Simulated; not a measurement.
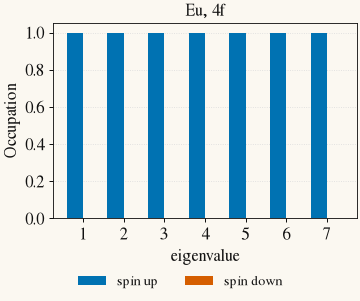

Eigenvalues of the local occupation matrix of the f shell (Löwdin-orthogonalised atomic projectors).

System: EuZn, space group Pm-3m, 2 atoms in the cell, CsCl type.

```cif
data_structure
_symmetry_space_group_name_H-M 'P 1'
_symmetry_Int_Tables_number 1
_cell_length_a 3.8080
_cell_length_b 3.8080
_cell_length_c 3.8080
_cell_angle_alpha 90.000
_cell_angle_beta 90.000
_cell_angle_gamma 90.000
_cell_volume 55.22
loop_
_atom_site_label
_atom_site_type_symbol
_atom_site_fract_x
_atom_site_fract_y
_atom_site_fract_z
_atom_site_occupancy
Eu1 Eu 0.00000 0.00000 0.00000 1
Zn1 Zn 0.50000 0.50000 0.50000 1
```

Computed with an electronic-structure code: DFT PBE+U by linear response, scalar-relativistic, plane waves, PAW, spin-polarised, 6×6×6 k mesh, 420 eV cutoff, Gaussian smearing of 0.05 eV.

Q: What configuration do these occupations show?

A: Counting eigenvalues over 0.6 as filled, Eu has 7 filled f states (f⁷), 7 up and 0 down; the eigenvalues sum to 7.0.

Spin-orbit coupling is left out, which matters for Eu. Open shells can settle in several states, and this one need not be the lowest.

Time and hardware: the run behind this (2 atoms in its input) took 85 s of wall time on 4 threads of Arm Neoverse V1, with a peak memory of 0.6 GiB. The command was `dft run input.yaml --threads 4 --pin off --max-ram 6144MiB --backend cpu --events-out ev --progress --plain --runs-dir out`. The host was shared, so the time is rough. The program was a development build.
